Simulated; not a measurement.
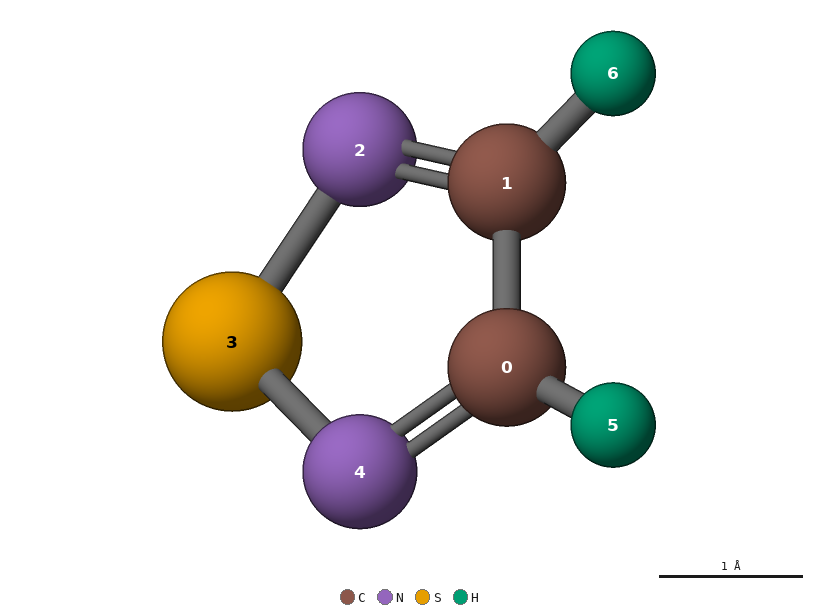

The picture shows the input geometry. Atoms are numbered from 0, in the order of the input.

The calculation was set up as follows.

```yaml
crystal:
  periodic: [false, false, false]
  atoms:
    - {symbol: C, position_ang: [-0.567127, 0.587609, 0.086704]}
    - {symbol: C, position_ang: [0.454447, -0.211996, 0.650359]}
    - {symbol: N, position_ang: [0.997834, -1.052795, -0.205248]}
    - {symbol: S, position_ang: [0.248097, -0.827033, -1.622891]}
    - {symbol: N, position_ang: [-0.784724, 0.342406, -1.188759]}
    - {symbol: H, position_ang: [-1.146819, 1.342131, 0.603310]}
    - {symbol: H, position_ang: [0.798291, -0.180321, 1.676515]}
basis:
  gaussian: {orbitals: "6-31G*"}
hamiltonian: {xc: {name: BLYP}}
md: {timestep: 1 fs, n_steps: 20, ensemble: nve, temperature: 500, initial_velocities: maxwell_boltzmann, seed: 587}
```

Command:

```sh
dft run in.yaml --threads 2 --pin off --events-out ev --progress --plain --max-ram 32768MiB --backend cpu
```

Result (its end):

```
mean field -15918.74632409 eV, -585.0031372965 hartree, gradient 2.6e-5 eV, S^2 0.000000; 1 other end points of the search recorded, 0 dependent functions left out
the calculation of the forces begins
reference -15918.74659110 eV, -585.0031471090 hartree; 22, 22 occupied and 61, 61 virtual orbitals, 976 factors
md step    20: t =    20.00 fs  T =   250.5 K  F+E_penalty+E_count = -15918.74632409 eV  E_kin = 0.161915 eV  conserved = -15918.58440906 eV  (53 SCF iters)
Total energy: -15918.74659110 eV, -585.0031471090 hartree
Atom 0 at    -0.598691     0.610320     0.101059 Å, force    -0.045349     0.821940     1.170237 eV/Å
Atom 1 at     0.495165    -0.200384     0.664684 Å, force    -1.736230     0.768912    -0.683134 eV/Å
Atom 2 at     1.017025    -1.099177    -0.100698 Å, force     0.344200    -0.436776    -2.422563 eV/Å
Atom 3 at     0.280608    -0.859852    -1.693309 Å, force    -0.696649     0.502004     1.222767 eV/Å
Atom 4 at    -0.886965     0.429897    -1.157329 Å, force     1.030962    -1.234888    -1.066510 eV/Å
Atom 5 at    -1.204160     1.388930     0.650875 Å, force     0.670481    -0.738392    -0.294417 eV/Å
Atom 6 at     0.866582    -0.163533     1.637333 Å, force     0.432586     0.317201     2.073619 eV/Å
Dipole moment:    -0.020144     0.180953     0.334411 e Å
```

Self-consistency was reached.

Cost: the calculation behind this (7 atoms in its input) took 23 s on 2 threads of AMD EPYC 7R13. The host was shared, and the program was a development build.
